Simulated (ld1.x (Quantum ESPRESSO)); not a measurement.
# Pseudopotential generation for ytterbium: PAW, LDA (PW92)

Aim: build the potential from the settings below, then test how well it stands in for the atom: other configurations, scattering, ghost states and the plane-wave cutoff that it needs.

Method: ld1.x (Quantum ESPRESSO) 7.5, LDA (PW92), scalar-relativistic.

## 1. The atom and the settings

The settings as typed:

| Property | Result |
| --- | --- |
| element | ytterbium (Yb, Z = 70) |
| type | PAW |
| frozen core | [Kr] 4d10 |
| valence charge | 24 |
| reference configuration | 4f13 5s2 5p6 5d1 6s2 6p0 |
| partial waves | 5s (bound): rcut 1.75, rcutus 2.25 bohr; 6s (bound): rcut 1.75, rcutus 2.25 bohr; 5p (bound): rcut 2.00, rcutus 2.60 bohr; 6p (bound, empty): rcut 2.00, rcutus 2.60 bohr; 5d (bound): rcut 2.30, rcutus 3.15 bohr; 5d channel at 1.85 Ry: rcut 2.30, rcutus 3.15 bohr; 4f (bound): rcut 1.20, rcutus 1.35 bohr; 4f channel at 1.65 Ry: rcut 1.20, rcutus 1.35 bohr |
| local potential | all-electron potential smoothed inside 2.10 bohr (lloc = -1) |
| core correction | not asked for |
| augmentation charge | BESSEL, radius 1.05 bohr |

## 2. The generation run

Yb.in reads:

```
 &input
   title='Yb', zed=70., rel=1, dft='PW', iswitch=3,
   config='[Xe] 4f13 5d1 6s2 6p0',
   nld=4, rlderiv=3.40, eminld=-6.0, emaxld=5.0, deld=0.02
 /
 &inputp
   pseudotype=3, lpaw=.true., tm=.true., lloc=-1, rcloc=2.10,
   nlcc=.false.,
   which_augfun='BESSEL', rmatch_augfun=1.05,
   file_pseudopw='Yb.UPF', file_wfcaegen='ae.wfc', file_wfcncgen='nc.wfc', file_beta='beta', file_chi='chi', file_wfcusgen='us.wfc'
 /
8
5S  1  0   2.00   0.00  1.75  2.25  0.0
6S  2  0   2.00   0.00  1.75  2.25  0.0
5P  2  1   6.00   0.00  2.00  2.60  0.0
6P  3  1   0.00   0.00  2.00  2.60  0.0
5D  3  2   1.00   0.00  2.30  3.15  0.0
5D  3  2   0.00   1.85  2.30  3.15  0.0
4F  4  3  13.00   0.00  1.20  1.35  0.0
4F  4  3   0.00   1.65  1.20  1.35  0.0
 &test
   configts(1)='4f13 5s2 5p6 5d1 6s2 6p0'
 /
```

Launch:

```
ld1.x < Yb.in > Yb.out
```

Output in Yb.out (without the banner and most projector matrices):

```text
     Program LD1 v.7.5
     --------------------------- All-electron run ----------------------------

     Yb
     scalar relativistic calculation

     atomic number is 70.00
     dft =PW   lsd =0 sic =0 latt =0  beta=0.20 tr2=1.0E-14
     Exchange-correlation= PW
                           (   1   4   0   0   0   0   0)
     mesh =1269 r(mesh) =  99.63413 a.u. xmin = -7.00 dx = 0.01250
     1 Ry =  13.60569312 eV, c = 137.03599908

     n l     nl                  e(Ry)          e(Ha)          e(eV)
     1 0     1S 1( 2.00)     -4498.0262     -2249.0131    -61198.7643
     2 0     2S 1( 2.00)      -762.6118      -381.3059    -10375.8618
     2 1     2P 1( 6.00)      -672.4239      -336.2120     -9148.7937
     3 0     3S 1( 2.00)      -172.3189       -86.1594     -2344.5178
     3 1     3P 1( 6.00)      -145.1373       -72.5687     -1974.6938
     4 0     4S 1( 2.00)       -34.3103       -17.1552      -466.8157
     4 1     4P 1( 6.00)       -25.3748       -12.6874      -345.2420
     3 2     3D 1(10.00)      -111.9847       -55.9923     -1523.6290
     5 0     5S 1( 2.00)        -4.3715        -2.1858       -59.4777
     5 1     5P 1( 6.00)        -2.2891        -1.1445       -31.1442
     4 2     4D 1(10.00)       -13.6132        -6.8066      -185.2174
     4 3     4F 1(13.00)        -0.7204        -0.3602        -9.8019
     5 2     5D 1( 1.00)        -0.1491        -0.0745        -2.0283
     6 0     6S 1( 2.00)        -0.3467        -0.1733        -4.7168
     6 1     6P 1( 0.00)        -0.1024        -0.0512        -1.3929

     final scf error:  7.5E-15 reached in  32 iterations

     Etot =  -28101.974603 Ry,  -14050.987302 Ha, -382346.842602 eV

     Ekin =   30621.640865 Ry,   15310.820432 Ha,  416628.648531 eV
     Encl =  -69162.958674 Ry,  -34581.479337 Ha, -941009.991191 eV
     Eh   =   11006.836158 Ry,    5503.418079 Ha,  149755.635015 eV
     Exc  =    -567.492952 Ry,    -283.746476 Ha,   -7721.134957 eV

     normalization and overlap integrals

     s(1S/1S) =  1.000000  <r> =   0.0197  <r2> =    0.0005  r(max) =   0.0125
     s(2S/2S) =  1.000000  <r> =   0.0834  <r2> =    0.0082  r(max) =   0.0708
     s(2P/2P) =  1.000000  <r> =   0.0742  <r2> =    0.0067  r(max) =   0.0572
     s(3S/3S) =  1.000000  <r> =   0.2169  <r2> =    0.0538  r(max) =   0.1997
     s(3P/3P) =  1.000000  <r> =   0.2164  <r2> =    0.0543  r(max) =   0.1972
     s(4S/4S) =  1.000000  <r> =   0.4878  <r2> =    0.2687  r(max) =   0.4557
     s(4P/4P) =  1.000000  <r> =   0.5179  <r2> =    0.3053  r(max) =   0.4790
     s(3D/3D) =  1.000000  <r> =   0.1962  <r2> =    0.0451  r(max) =   0.1595
     s(5S/5S) =  1.000000  <r> =   1.1914  <r2> =    1.5997  r(max) =   1.0661
     s(5P/5P) =  1.000000  <r> =   1.4170  <r2> =    2.2903  r(max) =   1.2080
     s(4D/4D) =  1.000000  <r> =   0.5587  <r2> =    0.3626  r(max) =   0.4912
     s(4F/4F) =  1.000000  <r> =   0.7408  <r2> =    0.7313  r(max) =   0.4790
     s(5D/5D) =  1.000000  <r> =   2.8599  <r2> =   10.4001  r(max) =   1.8711
     s(6S/6S) =  1.000000  <r> =   3.6560  <r2> =   15.2533  r(max) =   3.0465
     s(6P/6P) =  1.000000  <r> =   5.3303  <r2> =   32.9415  r(max) =   4.3232

     ------------------------ End of All-electron run ------------------------

     --------------------- Generating PAW atomic setup --------------------

      Generating local potential from pseudized AE potential:
      Matching radius rcloc =   2.1000

      Local pseudo, rcloc= 2.120 Estimated cut-off energy=     5.54 Ry

      Computing core charge for PAW:

       r > 0.62 : true rho core
       r < 0.62 : rho core = a sin(br)/r    a=  87.63  b=   4.09

      Integrated core pseudo-charge :  19.33
      Wfc-us  5S rcutus= 2.229  Estimated cut-off energy=    11.50 Ry
      Wfc-us  6S rcutus= 2.229  Estimated cut-off energy=    23.48 Ry
      Wfc-us  5P rcutus= 2.590  Estimated cut-off energy=    13.01 Ry
      Wfc-us  6P rcutus= 2.590  Estimated cut-off energy=    24.45 Ry
      Wfc-us  5D rcutus= 3.163  Estimated cut-off energy=    11.47 Ry
      Wfc-us  5D rcutus= 3.163  Estimated cut-off energy=    10.72 Ry
      Wfc-us  4F rcutus= 1.352  Estimated cut-off energy=    87.69 Ry
      Wfc-us  4F rcutus= 1.352  Estimated cut-off energy=   149.01 Ry

     Required augmentation: BESSEL   radius:    1.050000
     Suggested rho cutoff for augmentation: 139.47 Ry

     Estimated PAW energy = -993.500137 Ryd

     The PAW screened D coefficients
     0.94221     2.38510     0.00000     0.00000     0.00000     0.00000
     0.00000     0.00000
     2.38510     1.47371     0.00000     0.00000     0.00000     0.00000
     0.00000     0.00000
     0.00000     0.00000    -1.17552     0.47132     0.00000     0.00000
     0.00000     0.00000
     0.00000     0.00000     0.47132     0.14163     0.00000     0.00000
     0.00000     0.00000
     0.00000     0.00000     0.00000     0.00000    -0.12414     0.02593
     0.00000     0.00000
     0.00000     0.00000     0.00000     0.00000     0.02593     0.29853
     0.00000     0.00000
     0.00000     0.00000     0.00000     0.00000     0.00000     0.00000
    -3.70353    -4.61422
     0.00000     0.00000     0.00000     0.00000     0.00000     0.00000
    -4.61422   -16.30953

     The PAW descreened D coefficients (US)
     2.48748    -3.36391     0.00000     0.00000     0.00000     0.00000
     0.00000     0.00000
    -3.36391    -3.21632     0.00000     0.00000     0.00000     0.00000
     0.00000     0.00000
     0.00000     0.00000     9.79475    -4.15660     0.00000     0.00000
     0.00000     0.00000
     0.00000     0.00000    -4.15660    -5.03187     0.00000     0.00000
     0.00000     0.00000
     0.00000     0.00000     0.00000     0.00000     6.08137     6.30652
     0.00000     0.00000
     0.00000     0.00000     0.00000     0.00000     6.30652     4.03603
     0.00000     0.00000
     0.00000     0.00000     0.00000     0.00000     0.00000     0.00000
     5.95950    -2.85775
     0.00000     0.00000     0.00000     0.00000     0.00000     0.00000
    -2.85775   -19.96907

     ------------------- End of pseudopotential generation -------------------

     [... the all-electron block is printed once more ...]


     Computing logarithmic derivative in   3.38812
     Computing logarithmic derivative in   3.38812
     Computing the partial wave expansion
     R is outside the sphere for l=    0 j= 0.00
     R is outside the sphere for l=    0 j= 0.00
     R is outside the sphere for l=    1 j= 0.00
     R is outside the sphere for l=    1 j= 0.00
     R is outside the sphere for l=    2 j= 0.00
     R is outside the sphere for l=    2 j= 0.00
     R is outside the sphere for l=    3 j= 0.00
     R is outside the sphere for l=    3 j= 0.00

     ---------------------- Testing the pseudopotential ----------------------

     Yb
     scalar relativistic calculation

     atomic number is 70.00   valence charge is 24.00
     dft = SLA  PW   NOGX NOGC   lsd =0 sic =0 latt =0  beta=0.20 tr2=1.0E-14
     mesh =1269 r(mesh) =  99.63413 xmin = -7.00 dx = 0.01250

     n l     nl             e AE (Ry)        e PS (Ry)    De AE-PS (Ry)
     4 3     4F   1(13.00)       -0.72042       -0.72036       -0.00007
     1 0     5S   1( 2.00)       -4.37153       -4.37149       -0.00004
     2 1     5P   1( 6.00)       -2.28905       -2.28901       -0.00004
     3 2     5D   1( 1.00)       -0.14908       -0.14906       -0.00002
     2 0     6S   1( 2.00)       -0.34668       -0.34668        0.00000
     3 1     6P   1( 0.00)       -0.10237       -0.10238        0.00001

     eps = 4.1E-16  iter = 22

     Etot =  -28101.974603 Ry,  -14050.987302 Ha, -382346.842602 eV
     Etotps =  -993.500068 Ry,    -496.750034 Ha,  -13517.257047 eV

     Ekin =     889.652924 Ry,     444.826462 Ha,   12104.344671 eV
     Encl =   -1786.115639 Ry,    -893.057820 Ha,  -24301.341273 eV
     Ehrt =     470.455708 Ry,     235.227854 Ha,    6400.875996 eV
     Ecxc =    -567.493061 Ry,    -283.746531 Ha,   -7721.136441 eV

     ---------------------- End of pseudopotential test ----------------------
```

Wall time 1.4 s (1 thread of Neoverse-V2, shared host). This counts the later configuration tests of the new file too.

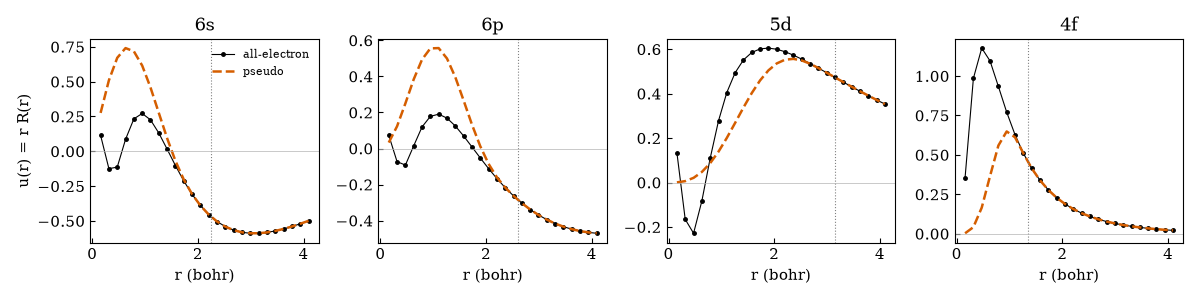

All-electron and pseudo partial waves (6s, 6p, 5d, 4f), with the matching radii dotted. The curves join 26 sampled radii, too few to resolve the innermost nodes.

## 3. Transferability test

Yb.test.in reads:

```
 &input
   title='Yb', zed=70., rel=1, dft='PW', iswitch=2,
   config='[Xe] 4f13 5d1 6s2 6p0'
 /
 &test
   file_pseudo='Yb.UPF', nconf=10,
   configts(1)='4f13 5s2 5p6 5d1 6s2 6p0',
   configts(2)='4f14 5s2 5p6 5d0 6s2 6p0',
   configts(3)='4f14 5s2 5p6 5d0 6s1 6p0',
   configts(4)='4f14 5s2 5p6 5d0 6s0 6p0',
   configts(5)='4f13 5s2 5p6 5d0 6s2 6p0',
   configts(6)='4f14 5s2 5p6 5d0 6s0 6p2',
   configts(7)='4f14 5s2 5p6 5d0 6s1 6p1',
   configts(8)='4f12 5s2 5p6 5d0 6s0 6p0',
   configts(9)='4f13 5s2 5p6 5d1 6s2 6p0', lsdts(9)=1,
   configts(10)='4f14 5s2 5p6 5d0 6s1 6p0', lsdts(10)=1
 /
```

Launch:

```
ld1.x < Yb.test.in > Yb.test.out
```

Yb.test.out, the pseudopotential blocks:

```text
     ---------------------- Testing the pseudopotential ----------------------

     Yb
     scalar relativistic calculation

     atomic number is 70.00   valence charge is 24.00
     dft =SLA  PW   NOGX NOGC   lsd =0 sic =0 latt =0  beta=0.20 tr2=1.0E-14
     mesh =1269 r(mesh) =  99.63413 xmin = -7.00 dx = 0.01250

     n l     nl             e AE (Ry)        e PS (Ry)    De AE-PS (Ry)
     4 3     4F   1(13.00)       -0.72042       -0.72036       -0.00007
     1 0     5S   1( 2.00)       -4.37153       -4.37149       -0.00004
     2 1     5P   1( 6.00)       -2.28905       -2.28901       -0.00004
     3 2     5D   1( 1.00)       -0.14908       -0.14906       -0.00002
     2 0     6S   1( 2.00)       -0.34668       -0.34668        0.00000
     3 1     6P   1( 0.00)       -0.10237       -0.10238        0.00001

     eps = 5.0E-15  iter = 16

     Etot =  -28101.974603 Ry,  -14050.987302 Ha, -382346.842602 eV
     Etotps =  -993.500065 Ry,    -496.750032 Ha,  -13517.256996 eV

     Ekin =     889.652904 Ry,     444.826452 Ha,   12104.344392 eV
     Encl =   -1786.115612 Ry,    -893.057806 Ha,  -24301.340898 eV
     Ehrt =     470.455704 Ry,     235.227852 Ha,    6400.875940 eV
     Ecxc =    -567.493060 Ry,    -283.746530 Ha,   -7721.136430 eV

     ---------------------- End of pseudopotential test ----------------------
```

9 tests gave no usable energy difference (4f14 5s2 5p6 5d0 6s2 6p0; 4f14 5s2 5p6 5d0 6s1 6p0; 4f14 5s2 5p6 5d0 6s0 6p0; 4f13 5s2 5p6 5d0 6s2 6p0; others); the test run stopped with "negative rho".

## 4. Does it scatter like the atom?

Taken from the files of the generation run. The phase is arctan(r·u′/u) with u = r·R, unwrapped, with energies in Ry. A pole is an energy at which the radial function vanishes at the test radius. The pseudo phase is shifted by a multiple of π to meet the all-electron one at the reference energy. Levels narrower than the energy grid can be missing from the poles. Left out: p, where the overlap operator is not positive , so their phases aren't trusted. The last column is the largest difference on the grid between −1 and +1 Ry.

| channel | radius (bohr) | reference (Ry) | poles AE | poles PS | window around the reference with phases within 0.05 rad (Ry) | largest difference near zero (rad) |
| --- | --- | --- | --- | --- | --- | --- |
| s | 3.39 | -0.35 | -4.37, 0.86 | -4.37, 0.87 | below 2.9 | 0.000 |
| d | 3.39 | -0.15 | 0.22, 3.84 | 0.22, 3.66 | below 4.4 | 0.003 |
| f | 3.39 | -0.72 | -0.71, 2.54 | -0.71, 2.54 | below 4.3 | 0.000 |

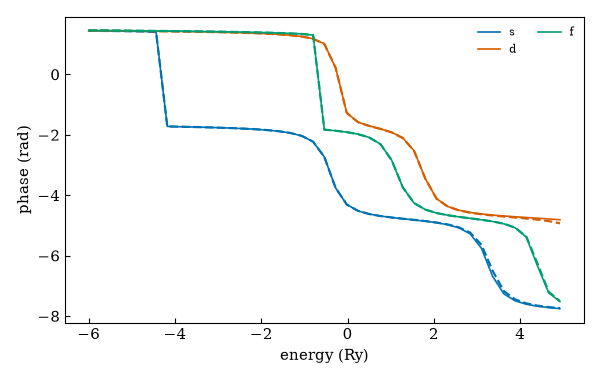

All-electron (solid) and pseudo (dashed) phases against energy.

## 5. Plane-wave convergence, by spherical Bessel functions

A separate test, outside the generator: the pseudo-atom's Hamiltonian at the reference potential is diagonalised in spherical Bessel functions j_l(qr) that vanish at 20 bohr, with q² up to the cutoff.

No cutoffs are read. The overlap operator is not positive in p (lowest eigenvalue -3.350), so the test is not defined there. The ghost test is not conclusive.

## 6. Results

```
                                                quantity                        value
                                                 cutoffs               not determined
                                            bound ghosts               not determined
                                     configuration tests  no usable energy difference
largest phase difference near zero energy, channels read                    0.003 rad
         lowest eigenvalue of the overlap (Bessel basis)                   -3.350 (p)
```

**Reading.** The overlap operator is not positive definite in p, so a plane-wave run would break down once the basis is large enough. The test run broke off, so later configurations gave nothing; no test gave an energy difference. No cutoffs are read. Ghosts could not be judged. Near zero energy the phases of the channels with partial waves that could be evaluated agree within 0.003 rad.
